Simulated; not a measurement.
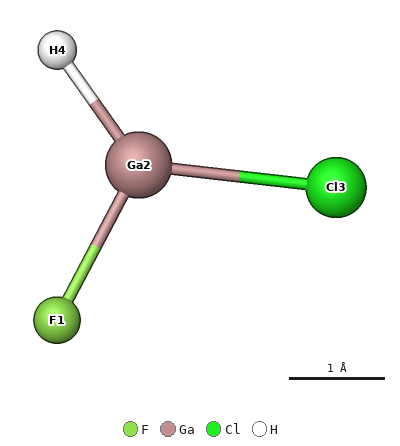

*The structure as given in the input (ball-and-stick view, seen at a tilt; atoms are numbered from 1 in the order of the input). Sticks mark near contacts.*

Bond lengths as drawn: Cl–Ga 2.10 Å, F–Ga 1.87 Å and Ga–H 1.48 Å.

## Geometry relaxation, with input and output: GaHClF

The run: geometry relaxation of GaHClF. Method and program: CASCI/cc-pV(D+d)Z, RHF, sfX2C.

The run did not end well. The atoms were displaced at random from an optimised geometry.

**Input**
```yaml
crystal:
  periodic: [false, false, false]
  atoms:
    - {symbol: F, position_ang: [-1.670806, -0.020838, 0.255653]}
    - {symbol: Ga, position_ang: [0.164795, 0.204889, -0.012167]}
    - {symbol: Cl, position_ang: [1.222370, -1.574739, 0.331934]}
    - {symbol: H, position_ang: [0.625216, 1.565657, -0.383387]}
basis:
  gaussian: {orbitals: cc-pV_D+d_Z.json}
correlation:
  active_space: {window: {electrons: 10, orbitals: 7}, fixed_orbitals: true}
  electrons: all
accuracy: low
hamiltonian: {pseudopotentials: {relativity: scalar}}
relax: {max_steps: 3, f_tol: 0.001}
```

Command:
```bash
dft run job.yaml --threads 1 --pin off --max-ram 2610MiB --events-out events.jsonl --progress --plain --runs-dir runs
```

**The program's output**
```
The last accepted step is kept in runs//last_step.txt (removed where the run ends without a failure and the disk answers)
Functional definition: HF
  name "HF"
  exchange = exact_x
  correlation = 0
792 factors; integrals over basis functions are off by at most 3.5e-4 eV
mean field evaluation 1: about -68004.0576 eV, gradient 3.3e1 eV
mean field evaluation 2: about -68004.0761 eV, gradient 3.3e1 eV
mean field evaluation 4: about -68006.4527 eV, gradient 1.8e0 eV
mean field evaluation 8: about -68006.4766 eV, gradient 2.6e-4 eV
mean field -68006.47663341 eV, -2499.1919198324 hartree, gradient 2.9e-6 eV, S^2 0.000000; 0 other end points of the search recorded, 0 dependent functions left out
reference -68006.47663341 eV, -2499.1919198324 hartree; 29, 29 occupied and 40, 40 virtual orbitals, 792 factors
state -68006.58602005 eV, -2499.1959397174 hartree
the calculation of the forces begins
relax step   1: F+E_penalty+E_count = -68006.58602005 eV  Δ(F+E_penalty+E_count) = +0.000e0 eV  max|allowed force component| = 3.453e0 eV/Å  Δτ_max = 0.0000 Å  (36 SCF iters, accepted)
these checks for a lower state are left out or cut short: starts, cluster_reference, orbital_swaps, neighbouring_geometries, increment
792 factors; integrals over basis functions are off by at most 3.4e-4 eV
mean field evaluation 16: about -68006.6028 eV, gradient 4.3e0 eV
mean field -68006.67011905 eV, -2499.1990302986 hartree, gradient 1.6e-6 eV, S^2 0.000000; 0 other end points of the search recorded, 0 dependent functions left out
reference -68006.67011905 eV, -2499.1990302986 hartree; 29, 29 occupied and 40, 40 virtual orbitals, 792 factors
state -68006.79100563 eV, -2499.2034727982 hartree
the calculation of the forces begins
relax step   2: F+E_penalty+E_count = -68006.79100563 eV  Δ(F+E_penalty+E_count) = -2.050e-1 eV  max|allowed force component| = 1.454e0 eV/Å  Δτ_max = 0.0565 Å  (38 SCF iters, accepted)
these checks for a lower state are left out or cut short: starts, cluster_reference, orbital_swaps, neighbouring_geometries, increment
792 factors; integrals over basis functions are off by at most 3.4e-4 eV
mean field evaluation 32: about -68006.7013 eV, gradient 8.8e-7 eV
mean field -68006.70134100 eV, -2499.2001776839 hartree, gradient 1.4e-6 eV, S^2 0.000000; 0 other end points of the search recorded, 0 dependent functions left out
reference -68006.70134100 eV, -2499.2001776839 hartree; 29, 29 occupied and 40, 40 virtual orbitals, 792 factors
state -68006.82517984 eV, -2499.2047286774 hartree
the calculation of the forces begins
relax step   3: F+E_penalty+E_count = -68006.82517984 eV  Δ(F+E_penalty+E_count) = -3.417e-2 eV  max|allowed force component| = 2.537e-1 eV/Å  Δτ_max = 0.0282 Å  (38 SCF iters, accepted)
```

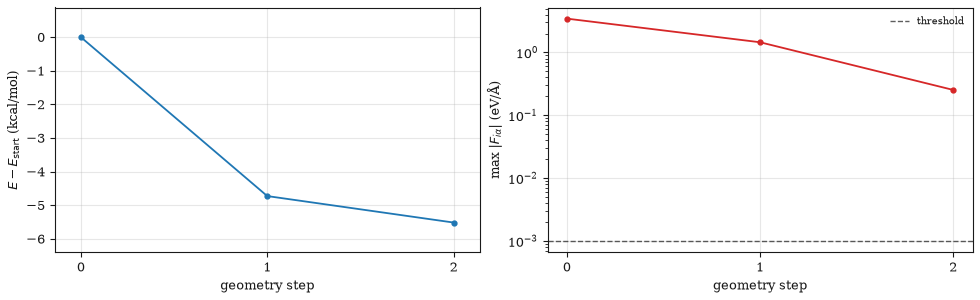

*Progress of the relaxation, step by step (the first geometry is step 0 here and step 1 in the log).*

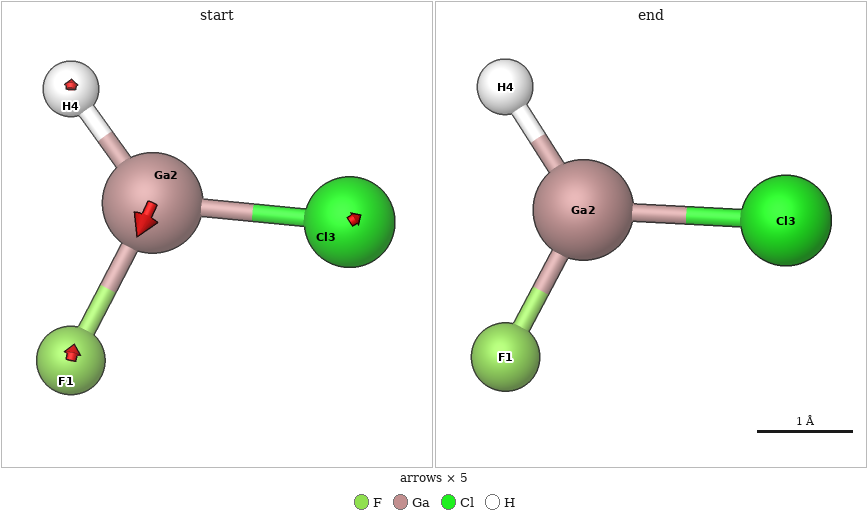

*Before (left) and after (right) the relaxation, at one scale (ball-and-stick view, seen on its broad side). The red arrows give the displacements, magnified 5 times.*

The relaxation stopped without meeting its thresholds, so the last structure isn't shown to be converged. The largest move after the best rigid fit is that of Ga2, 0.083 Å. By element the largest moves are Ga 0.083 Å, F 0.037 Å, Cl 0.030 Å, H 0.023 Å. Distances before and after: F1–Ga2 1.869 → 1.752 Å, Ga2–H4 1.484 → 1.545 Å, Ga2–Cl3 2.099 → 2.149 Å. Among the angles that change: Cl3–Ga2–H4 131.5° → 125.8°, F1–Ga2–Cl3 111.7° → 114.8°, F1–Ga2–H4 116.8° → 119.4°. The energy falls by 5.52 kcal/mol in 2 geometry steps. The largest force component goes from 3.5 to 0.25 eV/Å. (Atoms are counted from 1 in the order of the input.)

```
this run last wrote the structure of step 3 to runs//last_step.txt
Error: geometry relaxation did not converge after 3 steps: max|allowed force component| = 2.54e-1 eV/Å (threshold 1.0e-3). Raise `relax.max_steps` over both its present limit and 3, loosen `relax.f_tol`, or start from a geometry closer to equilibrium. Where this run's directory can be resumed (`checkpoint.write`), a resume goes on for up to `relax.max_steps` more
```

**Trajectory as extended XYZ (Å, eV, eV/Å), 3 frames, from step=1 to step=3**
```
4
Properties=species:S:1:pos:R:3:forces:R:3 step=1 energy=-68006.58602
F    -1.6708   -0.0208    0.2557    2.5743   0.3385  -0.4035
Ga    0.1648    0.2049   -0.0122   -3.4533  -0.7793   0.6446
Cl    1.2224   -1.5747    0.3319    0.4256  -0.5073   0.0633
H     0.6252    1.5657   -0.3834    0.4534   0.9481  -0.3044
4
Properties=species:S:1:pos:R:3:forces:R:3 step=2 energy=-68006.79101
F    -1.6496   -0.0087    0.2452    1.2298   0.1053  -0.1407
Ga    0.1150    0.1956    0.0130   -1.4538  -0.2300   0.1710
Cl    1.2427   -1.5871    0.3279    0.0740  -0.0905   0.0249
H     0.6334    1.5752   -0.3940    0.1500   0.2152  -0.0551
4
Properties=species:S:1:pos:R:3:forces:R:3 step=3 energy=-68006.82518
F    -1.6376   -0.0074    0.2450    0.2537  -0.0188  -0.0155
Ga    0.0870    0.1930    0.0139   -0.2043  -0.0342   0.0091
Cl    1.2496   -1.5866    0.3274   -0.0688   0.0603  -0.0018
H     0.6426    1.5760   -0.3943    0.0194  -0.0073   0.0081
```

**Outcome**

```csv
quantity,value
outcome,not converged
hardware,"1 thread of AMD EPYC (Zen 3), 192 GiB of memory available, shared host"
wall time,9.9 s
peak memory,0.25 GiB
```

**Diagnosis**

Some settings of this run were drawn to be unusual or wrong (walk_max_steps set to 3 (from default)). The run did not converge: “geometry relaxation did not converge after 3 steps: max|allowed force component| = 2.54e-1 eV/Å (threshold 1.0e-3). Raise `relax.max_steps` over both its present limit and 3, loosen `relax.f_tol`, or start from a geometry closer to equilibrium …” Its last values are not results. Notes on the run: basis not made for relativity. The input asks for low accuracy.
